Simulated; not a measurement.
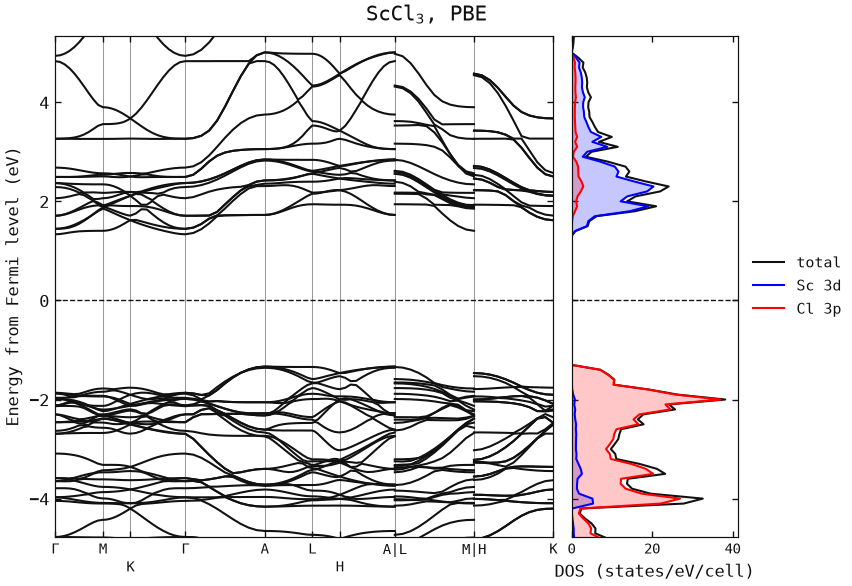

Band structure and density of states. Energies are counted from the Fermi level. The partial curves are projected on Löwdin-orthogonalised atomic shells.

Structure: ScCl3, space group P6/mmm (No. 191), 12 atoms in the cell.

DFT PBE, scalar-relativistic, plane waves, PAW, no spin polarisation, 3×3×6 k mesh, 420 eV cutoff.

Question: Is there a gap? Give its size, its kind and where the band edges lie.

Answer: The bands leave a gap. The gap along this path is 2.67 eV and indirect, from the valence-band top at A to the conduction-band bottom at Γ; the smallest direct gap is 3.06 eV, at A.

Question: How many bands meet at the valence-band top?

Answer: Two bands meet at the valence-band top at A: it is doubly degenerate (spin aside). The next level lies only 0.03 eV lower.

The structure is an invented one, so it need not be a known or stable phase.

The PBE single point behind this (12 atoms in its input) took 2.2 min on one thread of Arm Neoverse V2, with a peak memory of 1.5 GiB. The host was shared, so the time is rough. The program was a development build.
